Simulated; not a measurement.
# Geometry relaxation, with input and output: GeH5O3F

GeH5O3F, computed with RKS PBE/def2-SVP.

The input holds or restrains some coordinates. It belongs to a series of runs on one base structure; here: pulled along the bonds that form and break, towards end A. Figures and captions count atoms from 1; the log counts them from 0 in places.

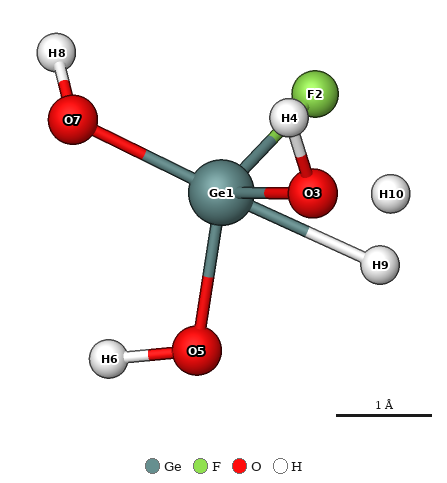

Fig. 1: The input geometry (ball-and-stick view, seen at a tilt; atoms are numbered from 1 in the order of the input). Sticks mark near contacts. Bond lengths as drawn: F–Ge 2.03 Å, Ge–H 1.85 Å, Ge–O 1.77 Å and H–O 1.01 Å.

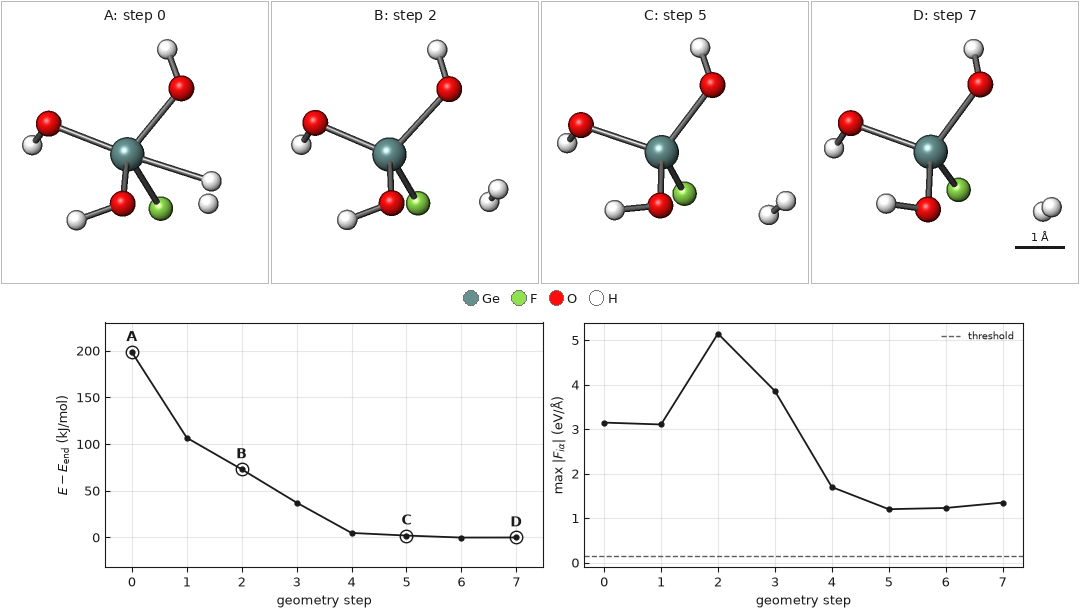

Fig. 2: Frames of the restrained relaxation (ball-and-stick view, seen at a tilt) above the curves, on which the letters mark them (the first geometry is step 0 here and step 1 in the log).

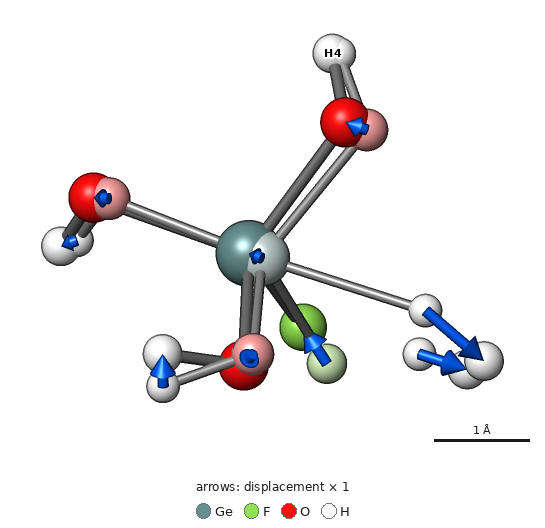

Fig. 3: Start (faint) and end (solid) with the displacements as blue arrows, at true length (ball-and-stick view, seen at a tilt). The two geometries are laid on each other by the best rigid fit. The largest move after the best rigid fit is that of H9, 0.81 Å. By element the largest moves are H 0.81 Å, F 0.46 Å, O 0.26 Å, Ge 0.16 Å. Among the contacts that change: Ge1–H9 1.850 → 2.756 Å, H9–H10 1.043 → 0.721 Å, Ge1–F2 2.030 → 1.718 Å, O3–H4 1.010 → 0.977 Å. New bonds form: H9–H10 (1.04 → 0.72 Å). Among the angles that change: F2–Ge1–O7 109.5° → 105.2°, F2–Ge1–O3 109.4° → 111.6°, Ge1–O5–H6 109.5° → 107.4°. The energy falls by 198.5 kJ/mol in 7 geometry steps. The largest force component goes from 3.1 to 1.4 eV/Å. (Atoms are counted from 1 in the order of the input.)

These pictures come from the run below.

### Input file
```yaml
crystal:
  periodic: [false, false, false]
  atoms:
    - { symbol: Ge, position_ang: [0.0, 0.0, 0.0] }
    - { symbol: F, position_ang: [0.0, 0.0, 2.03] }
    - { symbol: O, position_ang: [1.6691, 0.0, -0.5894] }
    - { symbol: H, position_ang: [1.9855, -0.9521, -0.7061] }
    - { symbol: O, position_ang: [-0.8337, 1.4443, -0.5894] }
    - { symbol: H, position_ang: [-1.7915, 1.2136, -0.8118] }
    - { symbol: O, position_ang: [-0.8337, -1.4443, -0.5894] }
    - { symbol: H, position_ang: [-1.2883, -1.91, 0.183] }
    - { symbol: H, position_ang: [0.9702, 1.4632, 0.5833] }
    - { symbol: H, position_ang: [0.7272, 1.0966, 1.5287] }
basis:
  gaussian: { orbitals: def2-SVP }
hamiltonian:
  xc: pbe
relax:
  f_tol: 0.15
  max_steps: 25
  restrain:
    - { distance: [0, 8], at: 2.75, k: 30.0 }
    - { distance: [9, 1], at: 2.12, k: 30.0 }
    - { distance: [0, 1], at: 1.68, k: 30.0 }
    - { distance: [9, 8], at: 0.66, k: 30.0 }
```

Launch command:
```bash
dft run input.yaml --threads 2 --pin off --max-ram 3072MiB --backend cpu --events-out ev --progress --plain --runs-dir out
```

### What the program printed
```
The last accepted step is kept in [file] (removed where the run ends without a failure and the disk answers)
Engine: dft, x86_64-unknown-linux-gnu
Functional definition: PBE
  parameter kappa = 0.804
  parameter beta = 0.06672455060314922
  exchange = pbe_x(kappa = kappa, mu = beta*pi^2/3)
  correlation = pbe_c(beta = beta)
1218 factors; their error is unknown
mean field evaluation 1: about -65410.8293 eV, gradient 9.5e1 eV
mean field evaluation 2: about -65347.5260 eV, gradient 2.0e2 eV
mean field evaluation 4: about -65425.0989 eV, gradient 2.2e1 eV
mean field evaluation 8: about -65425.9099 eV, gradient 1.6e-1 eV
mean field evaluation 16: about -65425.8427 eV, gradient 1.1e-3 eV
mean field -65425.84272000 eV, -2404.3553727311 hartree, gradient 5.7e-5 eV, S^2 0.000000; 0 other end points of the search recorded, 0 dependent functions left out
the calculation of the forces begins
reference -65425.84275257 eV, -2404.3553739280 hartree; 35, 35 occupied and 78, 78 virtual orbitals, 1218 factors
relax step   1: F+E_penalty+E_count = -65425.84272000 eV  Δ(F+E_penalty+E_count) = +0.000e0 eV  max|allowed force component| = 3.150e0 eV/Å  E_restraint = 23.78726595 eV  max|allowed force component, restraints' pulls added| = 2.207e1 eV/Å  Δτ_max = 0.0000 Å  (29 SCF iters, accepted)
  distance Ge 0 - H 8 = 1.8500 Å
  distance H 9 - F 1 = 1.4081 Å
  distance Ge 0 - F 1 = 2.0300 Å
  distance H 9 - H 8 = 1.0427 Å
these checks for a lower state are left out or cut short: starts, cluster_reference, orbital_swaps, neighbouring_geometries, increment
1218 factors; their error is unknown
mean field -65426.79281663 eV, -2404.3902881383 hartree, gradient 2.5e-5 eV, S^2 0.000000; 0 other end points of the search recorded, 0 dependent functions left out
the calculation of the forces begins
reference -65426.79284866 eV, -2404.3902893151 hartree; 35, 35 occupied and 78, 78 virtual orbitals, 1218 factors
relax step   2: F+E_penalty+E_count = -65426.79281663 eV  Δ(F+E_penalty+E_count) = -9.501e-1 eV  max|allowed force component| = 3.107e0 eV/Å  E_restraint = 10.99665545 eV  max|allowed force component, restraints' pulls added| = 1.519e1 eV/Å  Δτ_max = 0.1949 Å  (33 SCF iters, accepted)
  distance Ge 0 - H 8 = 2.1190 Å
  distance H 9 - F 1 = 1.6509 Å
  distance Ge 0 - F 1 = 1.9593 Å
  distance H 9 - H 8 = 0.8520 Å
these checks for a lower state are left out or cut short: starts, cluster_reference, orbital_swaps, neighbouring_geometries, increment
1218 factors; their error is unknown
mean field evaluation 32: about -65427.1432 eV, gradient 2.9e-5 eV
mean field -65427.14318026 eV, -2404.4031637639 hartree, gradient 1.2e-5 eV, S^2 0.000000; 0 other end points of the search recorded, 0 dependent functions left out
the calculation of the forces begins
reference -65427.14321244 eV, -2404.4031649467 hartree; 35, 35 occupied and 78, 78 virtual orbitals, 1218 factors
relax step   3: F+E_penalty+E_count = -65427.14318026 eV  Δ(F+E_penalty+E_count) = -3.504e-1 eV  max|allowed force component| = 5.148e0 eV/Å  E_restraint = 2.76669765 eV  max|allowed force component, restraints' pulls added| = 8.963e0 eV/Å  Δτ_max = 0.1945 Å  (34 SCF iters, accepted)
  distance Ge 0 - H 8 = 2.3925 Å
  distance H 9 - F 1 = 1.9495 Å
  distance Ge 0 - F 1 = 1.8358 Å
  distance H 9 - H 8 = 0.7175 Å
these checks for a lower state are left out or cut short: starts, cluster_reference, orbital_swaps, neighbouring_geometries, increment
1218 factors; their error is unknown
mean field -65427.51291727 eV, -2404.4167513487 hartree, gradient 1.6e-5 eV, S^2 0.000000; 0 other end points of the search recorded, 0 dependent functions left out
the calculation of the forces begins
reference -65427.51294961 eV, -2404.4167525372 hartree; 35, 35 occupied and 78, 78 virtual orbitals, 1218 factors
relax step   4: F+E_penalty+E_count = -65427.51291727 eV  Δ(F+E_penalty+E_count) = -3.697e-1 eV  max|allowed force component| = 3.860e0 eV/Å  E_restraint = 0.37307263 eV  max|allowed force component, restraints' pulls added| = 3.427e0 eV/Å  Δτ_max = 0.1949 Å  (29 SCF iters, accepted)
  distance Ge 0 - H 8 = 2.6174 Å
  distance H 9 - F 1 = 2.0981 Å
  distance Ge 0 - F 1 = 1.7392 Å
  distance H 9 - H 8 = 0.7175 Å
these checks for a lower state are left out or cut short: starts, cluster_reference, orbital_swaps, neighbouring_geometries, increment
1218 factors; their error is unknown
mean field -65427.84962189 eV, -2404.4291250153 hartree, gradient 2.4e-5 eV, S^2 0.000000; 0 other end points of the search recorded, 0 dependent functions left out
the calculation of the forces begins
reference -65427.84965457 eV, -2404.4291262161 hartree; 35, 35 occupied and 78, 78 virtual orbitals, 1218 factors
relax step   5: F+E_penalty+E_count = -65427.84962189 eV  Δ(F+E_penalty+E_count) = -3.367e-1 eV  max|allowed force component| = 1.702e0 eV/Å  E_restraint = 0.09563349 eV  max|allowed force component, restraints' pulls added| = 1.331e0 eV/Å  Δτ_max = 0.1983 Å  (29 SCF iters, accepted)
  distance Ge 0 - H 8 = 2.7577 Å
  distance H 9 - F 1 = 2.1546 Å
  distance Ge 0 - F 1 = 1.7134 Å
  distance H 9 - H 8 = 0.7233 Å
these checks for a lower state are left out or cut short: starts, cluster_reference, orbital_swaps, neighbouring_geometries, increment
1218 factors; their error is unknown
mean field -65427.87866853 eV, -2404.4301924596 hartree, gradient 1.4e-5 eV, S^2 0.000000; 0 other end points of the search recorded, 0 dependent functions left out
the calculation of the forces begins
reference -65427.87870108 eV, -2404.4301936558 hartree; 35, 35 occupied and 78, 78 virtual orbitals, 1218 factors
relax step   6: F+E_penalty+E_count = -65427.87866853 eV  Δ(F+E_penalty+E_count) = -2.905e-2 eV  max|allowed force component| = 1.204e0 eV/Å  E_restraint = 0.08652720 eV  max|allowed force component, restraints' pulls added| = 7.791e-1 eV/Å  Δτ_max = 0.2000 Å  (33 SCF iters, accepted)
  distance Ge 0 - H 8 = 2.7479 Å
  distance H 9 - F 1 = 2.1271 Å
  distance Ge 0 - F 1 = 1.7215 Å
  distance H 9 - H 8 = 0.7232 Å
these checks for a lower state are left out or cut short: starts, cluster_reference, orbital_swaps, neighbouring_geometries, increment
1218 factors; their error is unknown
mean field evaluation 64: about -65427.9009 eV, gradient 6.1e-6 eV
mean field -65427.90088558 eV, -2404.4310089210 hartree, gradient 6.1e-6 eV, S^2 0.000000; 0 other end points of the search recorded, 0 dependent functions left out
the calculation of the forces begins
reference -65427.90091791 eV, -2404.4310101091 hartree; 35, 35 occupied and 78, 78 virtual orbitals, 1218 factors
relax step   7: F+E_penalty+E_count = -65427.90088558 eV  Δ(F+E_penalty+E_count) = -2.222e-2 eV  max|allowed force component| = 1.231e0 eV/Å  E_restraint = 0.08774436 eV  max|allowed force component, restraints' pulls added| = 1.876e-1 eV/Å  Δτ_max = 0.2000 Å  (29 SCF iters, accepted)
  distance Ge 0 - H 8 = 2.7564 Å
  distance H 9 - F 1 = 2.1298 Å
  distance Ge 0 - F 1 = 1.7189 Å
  distance H 9 - H 8 = 0.7248 Å
these checks for a lower state are left out or cut short: starts, cluster_reference, orbital_swaps, neighbouring_geometries, increment
1218 factors; their error is unknown
mean field -65427.90012816 eV, -2404.4309810865 hartree, gradient 1.3e-5 eV, S^2 0.000000; 0 other end points of the search recorded, 0 dependent functions left out
the calculation of the forces begins
reference -65427.90016068 eV, -2404.4309822815 hartree; 35, 35 occupied and 78, 78 virtual orbitals, 1218 factors
relax step   8: F+E_penalty+E_count = -65427.90012816 eV  Δ(F+E_penalty+E_count) = +7.574e-4 eV  max|allowed force component| = 1.352e0 eV/Å  E_restraint = 0.07952599 eV  max|allowed force component, restraints' pulls added| = 6.063e-2 eV/Å  Δτ_max = 0.0838 Å  (28 SCF iters, accepted)
  distance Ge 0 - H 8 = 2.7557 Å
  distance H 9 - F 1 = 2.1275 Å
  distance Ge 0 - F 1 = 1.7179 Å
  distance H 9 - H 8 = 0.7214 Å
1218 factors; their error is unknown
mean field -65427.90012816 eV, -2404.4309810865 hartree, gradient 1.3e-5 eV, S^2 0.000000; 1 other end points of the search recorded, 0 dependent functions left out
the calculation of the forces begins
reference -65427.90016068 eV, -2404.4309822815 hartree; 35, 35 occupied and 78, 78 virtual orbitals, 1218 factors
Total energy: -65427.90016068 eV, -2404.4309822815 hartree
Atom 0 at    -0.069559    -0.150287    -0.010468 Å, force    -0.187372    -0.097726    -1.153807 eV/Å
Atom 1 at     0.052140    -0.303178     1.696304 Å, force    -0.011615    -0.253811     1.112425 eV/Å
Atom 2 at     1.523551    -0.132882    -0.778905 Å, force    -0.009501    -0.001792     0.004935 eV/Å
Atom 3 at     1.920098    -1.024806    -0.728587 Å, force    -0.032328     0.032840    -0.009077 eV/Å
Atom 4 at    -0.962049     1.330626    -0.396913 Å, force     0.000719    -0.054466    -0.050417 eV/Å
Atom 5 at    -1.608460     1.108375    -1.097684 Å, force     0.047479     0.037107     0.053302 eV/Å
Atom 6 at    -0.961772    -1.602149    -0.546911 Å, force     0.035935     0.016383    -0.013329 eV/Å
Atom 7 at    -1.466053    -1.965097     0.206709 Å, force    -0.012951    -0.006467    -0.001320 eV/Å
Atom 8 at     1.149930     2.064845     1.085035 Å, force     0.389969     1.351986    -1.284236 eV/Å
Atom 9 at     1.026974     1.585853     1.610321 Å, force    -0.220335    -1.024055     1.341523 eV/Å
Dipole moment:    -0.206507    -0.389918    -0.110101 e Å
```

### Trajectory as extended XYZ (Å, eV, eV/Å), 8 frames, from step=1 to step=8
```
10
Properties=species:S:1:pos:R:3:forces:R:3 step=1 energy=-65425.84272
Ge    0.0000    0.0000    0.0000    0.7442   1.2684   1.5712
F     0.0000    0.0000    2.0300   -0.6877  -1.1134  -1.3275
O     1.6691    0.0000   -0.5894    0.7933  -2.3776  -0.5970
H     1.9855   -0.9521   -0.7061   -0.3497   1.1961  -0.1283
O    -0.8337    1.4443   -0.5894   -2.1206  -0.4012  -0.4749
H    -1.7915    1.2136   -0.8118    1.2470   0.3147   0.0932
O    -0.8337   -1.4443   -0.5894   -0.8644  -1.0558   1.4753
H    -1.2883   -1.9100    0.1830    0.5716   0.5229  -1.0992
H     0.9702    1.4632    0.5833   -0.0319   0.3223   3.1496
H     0.7272    1.0966    1.5287    0.6981   1.3236  -2.6624
10
Properties=species:S:1:pos:R:3:forces:R:3 step=2 energy=-65426.79282
Ge   -0.0557   -0.0837    0.0241    2.0630   3.1072   1.8200
F    -0.0600   -0.0911    1.9834   -0.7288  -1.1253  -2.1652
O     1.6534   -0.0176   -0.5854   -0.5166  -1.3934   0.0532
H     1.9854   -0.9481   -0.7087   -0.2793   0.7039  -0.0412
O    -0.8408    1.4253   -0.5851   -0.8447  -0.9379   0.1093
H    -1.7873    1.2160   -0.8132    0.7668   0.1508   0.0830
O    -0.8498   -1.4703   -0.5899   -1.2776  -1.9378   0.4057
H    -1.2891   -1.9125    0.1794    0.0934  -0.0623  -0.5696
H     1.0514    1.5885    0.7086   -0.1457  -0.0533   1.7909
H     0.7973    1.2049    1.4257    0.8695   1.5480  -1.4859
10
Properties=species:S:1:pos:R:3:forces:R:3 step=3 energy=-65427.14318
Ge   -0.1146   -0.1744    0.0566    3.3608   5.1485   0.7752
F    -0.1360   -0.2063    1.8920   -0.4411  -0.6622  -1.4795
O     1.6269   -0.0303   -0.5749   -1.3576  -0.8956   0.5091
H     1.9802   -0.9401   -0.7074   -0.1480   0.2731  -0.0190
O    -0.8391    1.4000   -0.5742   -0.1234  -1.4046   0.5477
H    -1.7778    1.2166   -0.8109    0.3272   0.0632   0.0253
O    -0.8760   -1.5128   -0.5954   -1.5745  -2.6678  -0.7355
H    -1.2969   -1.9262    0.1760   -0.4571  -0.7284   0.0227
H     1.1393    1.7219    0.8022    0.8345   1.3257  -1.4025
H     0.8988    1.3628    1.3749   -0.4209  -0.4519   1.7566
10
Properties=species:S:1:pos:R:3:forces:R:3 step=4 energy=-65427.51292
Ge   -0.1290   -0.2008    0.0500    2.5583   3.8603  -1.3879
F    -0.1768   -0.2683    1.7873   -0.2901  -0.4348   0.4986
O     1.5974   -0.0490   -0.5633   -1.1714  -0.5680   0.4597
H     1.9707   -0.9432   -0.7060   -0.1024   0.0640  -0.0065
O    -0.8413    1.3706   -0.5582    0.0443  -1.1314   0.4920
H    -1.7748    1.2098   -0.8094    0.1279  -0.0034   0.0027
O    -0.9098   -1.5675   -0.6034   -0.9869  -1.6544  -0.4435
H    -1.3222   -1.9661    0.1801   -0.4281  -0.6744   0.0650
H     1.2373    1.8729    0.8770    0.8336   1.2844  -1.2799
H     0.9534    1.4529    1.3847   -0.5850  -0.7423   1.5998
10
Properties=species:S:1:pos:R:3:forces:R:3 step=5 energy=-65427.84962
Ge   -0.1034   -0.1748   -0.0315    0.7634   1.1896  -1.7018
F    -0.1486   -0.2432    1.6799   -0.2045  -0.3428   1.3412
O     1.5866   -0.1026   -0.6124   -0.4727  -0.1184   0.1196
H     1.9412   -1.0054   -0.7214   -0.0437  -0.0261  -0.0027
O    -0.8655    1.3460   -0.5844    0.1271  -0.4291   0.1449
H    -1.7972    1.1721   -0.8174    0.0015  -0.0305  -0.0257
O    -0.9467   -1.6140   -0.6053   -0.2814  -0.3888   0.1363
H    -1.3457   -2.0135    0.1946   -0.0762  -0.1909  -0.1363
H     1.2837    1.9729    1.0022    0.7492   1.0729  -1.2014
H     1.0005    1.5737    1.5346   -0.5628  -0.7359   1.3259
10
Properties=species:S:1:pos:R:3:forces:R:3 step=6 energy=-65427.87867
Ge   -0.0603   -0.1086   -0.0306   -0.5304  -0.6120  -0.9696
F    -0.0722   -0.2731    1.6829    0.0151  -0.1285   1.1362
O     1.5607   -0.1289   -0.7157    0.1846   0.0647  -0.0610
H     1.8814   -1.0474   -0.7936   -0.0324  -0.0182   0.0273
O    -0.8847    1.3754   -0.5172   -0.1275  -0.0187  -0.0877
H    -1.7047    1.1119   -0.9842    0.0856   0.0528   0.0472
O    -0.9758   -1.5723   -0.5341    0.1418   0.2197  -0.2351
H    -1.3404   -2.0506    0.2351    0.0698   0.1433   0.0700
H     1.2981    1.9899    1.1105    1.0118   1.0316  -1.1313
H     0.9026    1.6150    1.5859   -0.8184  -0.7346   1.2040
10
Properties=species:S:1:pos:R:3:forces:R:3 step=7 energy=-65427.90089
Ge   -0.0526   -0.1476   -0.0247   -0.1068   0.0759  -1.1586
F     0.0664   -0.3265    1.6807   -0.0364  -0.2310   1.1294
O     1.5527   -0.1507   -0.7724   -0.0975  -0.0732   0.0289
H     1.8730   -1.0739   -0.7693    0.0808   0.0202  -0.0372
O    -0.8954    1.3577   -0.4401   -0.0994  -0.1808  -0.0549
H    -1.6223    1.1159   -1.0525    0.0969   0.0745   0.0825
O    -0.9722   -1.5870   -0.5455   -0.0114   0.0217  -0.0230
H    -1.4206   -1.9636    0.2371   -0.0071  -0.0236  -0.0299
H     1.1195    2.0792    1.0999    0.4454   1.2314  -1.1670
H     0.9562    1.6078    1.6256   -0.2645  -0.9150   1.2299
10
Properties=species:S:1:pos:R:3:forces:R:3 step=8 energy=-65427.90013
Ge   -0.0696   -0.1503   -0.0105   -0.1874  -0.0977  -1.1538
F     0.0521   -0.3032    1.6963   -0.0116  -0.2538   1.1124
O     1.5236   -0.1329   -0.7789   -0.0095  -0.0018   0.0049
H     1.9201   -1.0248   -0.7286   -0.0323   0.0328  -0.0091
O    -0.9620    1.3306   -0.3969    0.0007  -0.0545  -0.0504
H    -1.6085    1.1084   -1.0977    0.0475   0.0371   0.0533
O    -0.9618   -1.6021   -0.5469    0.0359   0.0164  -0.0133
H    -1.4661   -1.9651    0.2067   -0.0130  -0.0065  -0.0013
H     1.1499    2.0648    1.0850    0.3900   1.3520  -1.2842
H     1.0270    1.5859    1.6103   -0.2203  -1.0241   1.3415
```

### Summary

- outcome: converged under the restraints of the input
- total energy: −65427.9002 eV
- mean-field energy: −65427.9002 eV
- largest force (length of the vector) at the end, held atoms and coordinates included: 1.905 eV/Å
- hardware: 2 threads of Intel Xeon (Granite Rapids), 32 GiB of memory available, shared host
- wall time: 9.8 s (CPU time 18 s)
- peak memory: 0.16 GiB
